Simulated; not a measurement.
# A series of single points on ThS

System: ThS (2 atoms in the cell).
Method: DFT LDA, scalar-relativistic, plane waves, PAW, no spin polarisation.

The 6 runs differ only in the geometry, by an even scaling of the cell at fixed fractional positions.

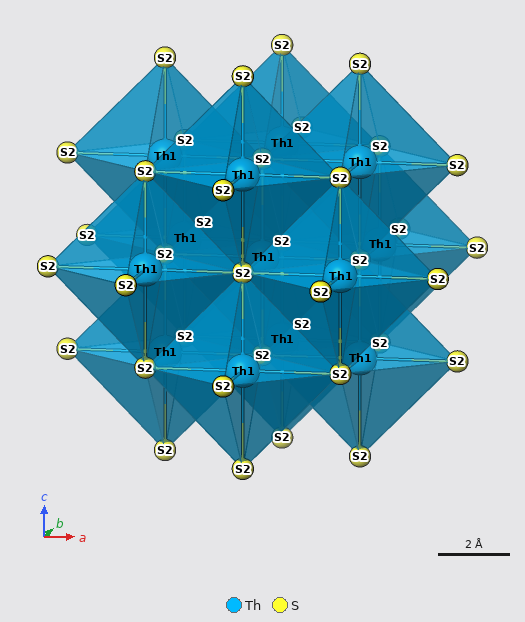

Figure 1. The structure of run 4 (polyhedral view of the cell 4 times as large as that of the calculation, set on its symmetry axes, seen slightly off an axis; polyhedra are completed across the faces of the cell; atoms are numbered from 1 in the order of the input).

### Input of run 4
```yaml
crystal:
  lattice:
    - [0.0, 2.8317772525, 2.8317772525]
    - [2.8317772525, 0.0, 2.8317772525]
    - [2.8317772525, 2.8317772525, 0.0]
  atoms:
    - { symbol: Th, position: [0.5, 0.5, 0.5] }
    - { symbol: S, position: [0.0, 0.0, 0.0] }
basis:
  ecutwfc: 420
  ecutrho_ratio: 4
kpoints:
  mp_grid: { grid: [10, 10, 10] }
hamiltonian:
  xc: lda
scf:
  occupations: { method: gaussian, width: 0.05 }
output:
  forces: true
  stress: true
  eigenvalues: true
```

Command:
```bash
dft run input.yaml --threads 4 --pin off --max-ram 4096MiB --backend cpu --events-out ev --progress --plain --runs-dir out
```

Lattice vectors (Å) and fractional positions of run 4:
```
   0.000000    2.831777    2.831777
   2.831777    0.000000    2.831777
   2.831777    2.831777    0.000000
Th  0.500000  0.500000  0.500000
S   0.000000  0.000000  0.000000
```

Run 2 differs from it as follows:
```diff
-    - [0.0, 2.8317772525, 2.8317772525]
-    - [2.8317772525, 0.0, 2.8317772525]
-    - [2.8317772525, 2.8317772525, 0.0]
+    - [0.0, 2.8131465996, 2.8131465996]
+    - [2.8131465996, 0.0, 2.8131465996]
+    - [2.8131465996, 2.8131465996, 0.0]
```

### Results, with one run withheld

```csv
run,volume per atom (Å³),"free energy per atom, from the lowest run given (meV)",pressure (GPa)
1,21.817,3.80,2.89
2,22.263,?,?
3,22.350,0.00,−0.53
4,22.708,3.52,−2.59
5,23.527,27.53,−6.67
6,24.765,98.48,−11.44
```

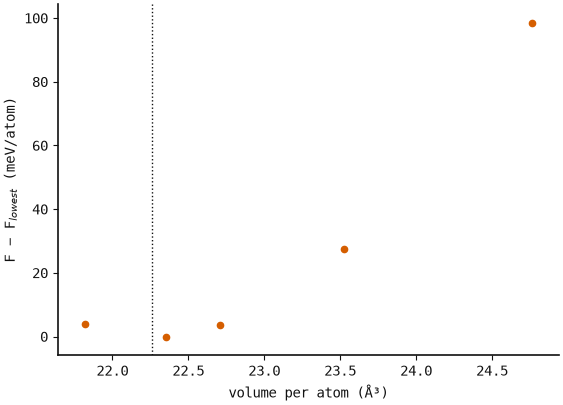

Figure 2. Free energy per atom of the runs given; the dotted line marks run 2.

What should run 2 give?

A cubic polynomial in V^(−2/3) (the Birch–Murnaghan form), fitted to the 5 runs given, misses them by under 0.01 meV per atom. With x = V^(−2/3) − 0.12366 Å⁻², it reads F = 9.5714 − 7171.9 x + 1.3158e+06 x² + 2.7676e+06 x³ (meV per atom). At run 2 it gives −0.15 meV per atom, and the run itself gives −0.14. The slope of the fit gives a pressure −dF/dV of 0.00 GPa there, and the run prints 0.00 GPa. The fit has its minimum at 22.262 Å³ per atom, where V d²F/dV² gives 137 GPa: the bulk modulus at this level, since symmetry fixes the shape and the positions.

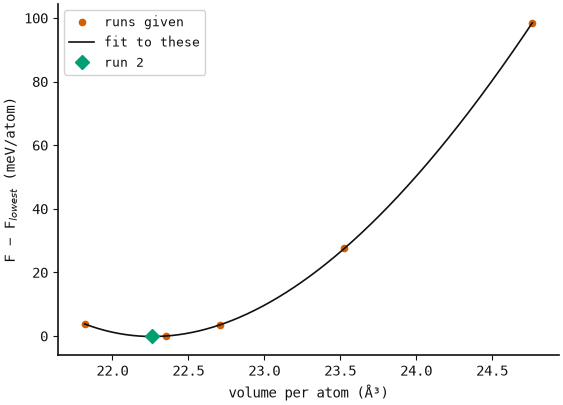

Figure 3. The fit and the withheld run.

### Output, shortened to warnings, some set-up lines, iterations and results (run 2)
```
Basis set: ecut = 420 eV, 893 PW (Γ)
Symmetry: 48 space group operations
k-points: 47 of 1000
Initial density: superposition of atomic densities (neutral atoms: chi_scale 0, normalization atom), corrected by the library's trained network
[...]
SCF iter   1: F=—  HF=-13745.910028 eV  |F-HF|=—  |Δ(HF+E_count)|=         —  Δρ=3.85e-3  dr2=3.18e-3  ethr=1.77e-3  ⟨swp⟩=4.8  Hψ=3134  notcnv=0
SCF iter   2: F=—  HF=-13745.908396 eV  |F-HF|=—  |Δ(HF+E_count)|=   1.63e-3  Δρ=1.92e-3  dr2=6.37e-4  ethr=1.77e-5  ⟨swp⟩=2.0  Hψ=1593  notcnv=0  defer=1
SCF iter   3: F=—  HF=-13745.908390 eV  |F-HF|=—  |Δ(HF+E_count)|=   6.10e-6  Δρ=7.72e-4  dr2=1.91e-4  ethr=3.54e-6  ⟨swp⟩=2.0  Hψ=849  notcnv=0  defer=1
SCF iter   4: F=—  HF=-13745.908364 eV  |F-HF|=—  |Δ(HF+E_count)|=   2.67e-5  Δρ=1.50e-4  dr2=8.53e-6  ethr=1.06e-6  ⟨swp⟩=2.0  Hψ=853  notcnv=0  defer=1
SCF iter   5: F=—  HF=-13745.908361 eV  |F-HF|=—  |Δ(HF+E_count)|=   2.50e-6  Δρ=2.43e-5  dr2=1.05e-7  ethr=4.74e-8  ⟨swp⟩=2.0  Hψ=844  notcnv=0  defer=1
SCF iter   6: F=-13745.908361 eV  HF=-13745.908361 eV  |F-HF|=2.92e-9  |Δ(HF+E_count)|=   3.49e-8  Δρ=3.43e-6  dr2=3.81e-9  ethr=5.56e-10  ⟨swp⟩=4.7  Hψ=2539  notcnv=0
SCF 1 converged in 6 iterations: F = -13745.908361 eV  dr2 = 3.81e-9
SCF converged after 6 iterations
Free energy (F): -13745.908361 eV
Harris-Foulkes:  -13745.908361 eV  (|F-HF|=2.92e-9)
Internal energy: -13745.906948 eV  (E = F + TS)
E sigma→0 (E₀):  -13745.907655 eV
Entropy (-TS):   -0.001413 eV (-0.706 meV/atom)
Fermi energy:    15.418993 eV
--- Per-component energies (eV) ---
  E_band       = 28.157664
  E_kinetic    = 339.953493
  E_local      = -374.223624  (includes V_loc(G=0)·N_el)
  E_nonlocal   = 192.371201
  E_hartree    = 98.157632
  E_xc         = -485.532295
  E_vxc        = -270.607136  (∫ρ·V_xc dr)
  E_paw        = -12260.135558  (= ΣΔE_a)
  E_vpaw       = -55.650509  (= ΣTr[D̂ρ^β])
  E_aug_tail   = 0.000000  (compensation charges beyond the density's cutoff)
  E_ewald      = -1256.891873
  E_core_change = 0.394077  (= ΣΔE_core)
  E_smearing   = -0.001413  (= −TS)
  E_closure    = -0.000000  (closes the sum)
  Σ components = -13745.908361   (vs F -13745.908361, Δ=0.00e0)
--- Forces (eV/Å), atoms counted from 1 ---
  atom   1  Th     0.00000000    -0.00000000     0.00000000
  atom   2  S      0.00000000     0.00000000     0.00000000
  max |Σ_I F_I| component: 2.01e-30 eV/Å
--- Stress (GPa, compression-positive) ---
        0.001549      -0.000000      -0.000000
        0.000000       0.001549      -0.000000
       -0.000000       0.000000       0.001549
  P = ⅓ Tr σ = 0.0015 GPa (0.015 kbar)
```

Notes: Spin–orbit coupling is left out, which matters for Th.

Timing: 6 timed runs behind this (LDA single point; inputs of 2 atoms) took 1.2 s of wall time each, on 4 threads (processor not recorded). The program was a development build.
